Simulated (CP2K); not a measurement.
# 3-methylthiophene: bond lengths and angles

3-methylthiophene (C₅H₆S), its geometry optimised with PBE in CP2K. Hydrogen atoms carry no label.

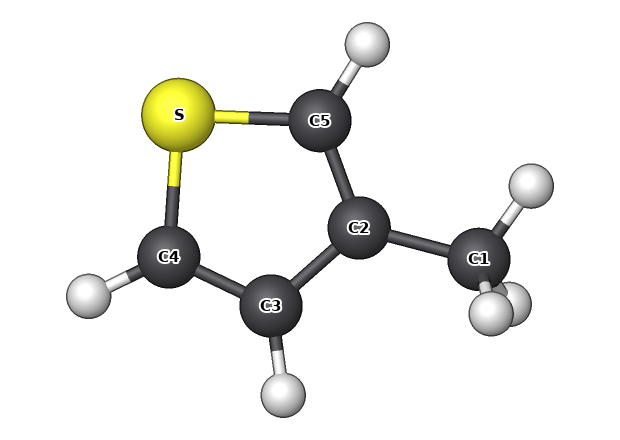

All atoms other than hydrogen lie in one plane, to within 0.01 Å. Among the bonds without hydrogen the shortest is a C–C bond with 1.375 Å, the longest an S–C bond with 1.720 Å.

```
 bond  length (Å)
C1–C2       1.503
C2–C3       1.430
C2–C5       1.379
C3–C4       1.375
 C4–S       1.718
 S–C5       1.720
```

| angle | degrees |
| --- | --- |
| C1–C2–C3 | 124.1 |
| C1–C2–C5 | 124.7 |
| C3–C2–C5 | 111.3 |
| C2–C3–C4 | 113.2 |
| C3–C4–S | 111.4 |
| C4–S–C5 | 91.9 |
| C2–C5–S | 112.2 |

Cost of the run (CP2K, relaxation, PBE, C5H6S, 12 atoms, basis TZV2P-MOLOPT): 9.1 min of wall time on 2 threads of Arm Neoverse V2, shared host.
